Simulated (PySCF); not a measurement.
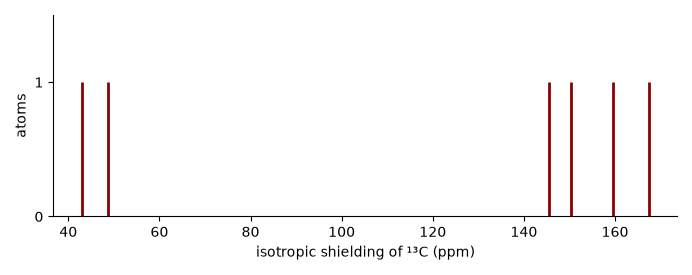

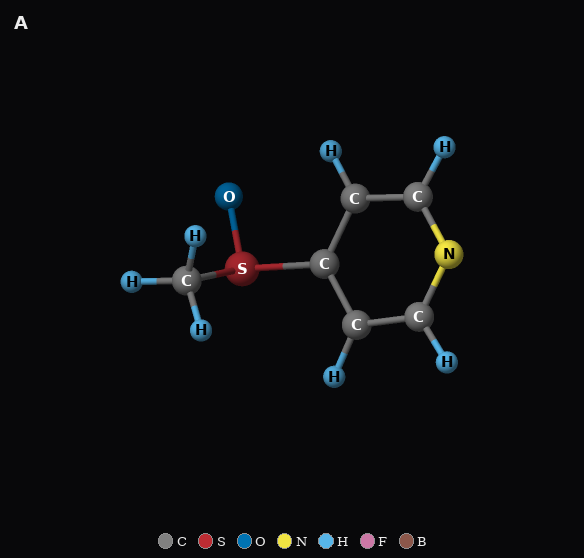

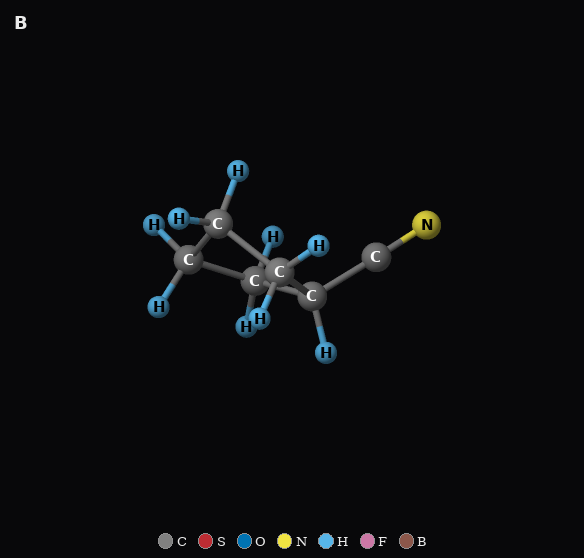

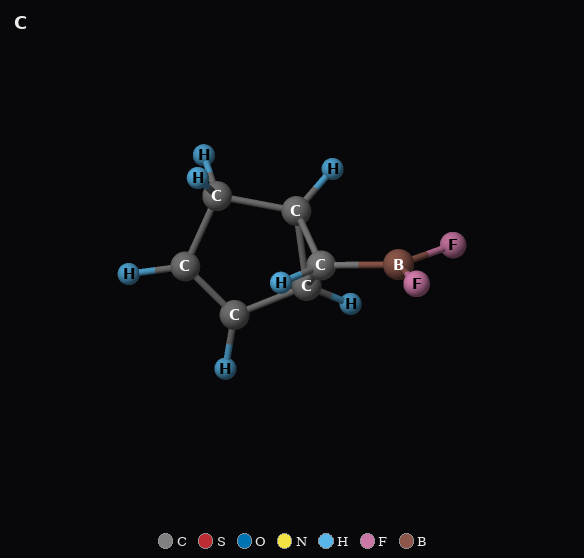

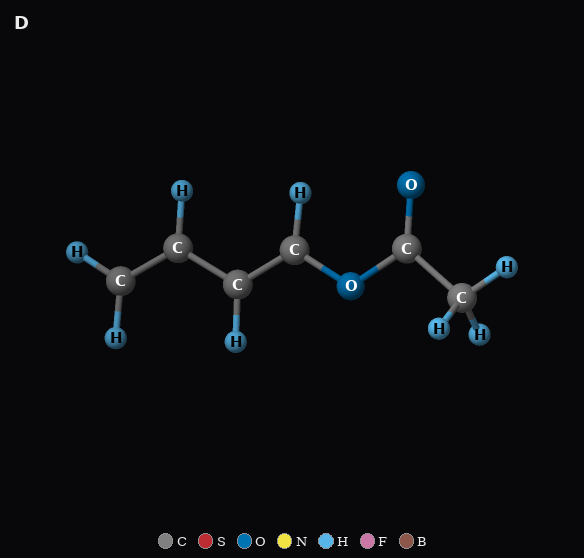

The sticks are computed shieldings of one of the molecules, for one fixed geometry (GFN2-xTB) with near-equal lines merged to their mean. Low shielding means a high chemical shift. Method: GIAO PBE0/pcSseg-1 NMR shielding, non-relativistic, gas phase (PySCF 2.14.0).

Question: Which molecule gives this pattern?

Answer: C, `FB(F)[C@@H]1[C@H]2C=CC[C@H]21`. Its 6 C atoms give lines at 42.9, 48.8, 145.5, 150.3, 159.5, 167.5 ppm.

The geometry is semi-empirical. Around B such bond lengths and angles can be off by a tenth of an ångström or more and by several degrees, and values that hang on the shape move with them.

Cost: 4 timed runs behind this (PBE0/pcSseg-1 NMR shielding; inputs of 16 atoms) took 19 to 30 s of wall time each, on one thread (processor not recorded).
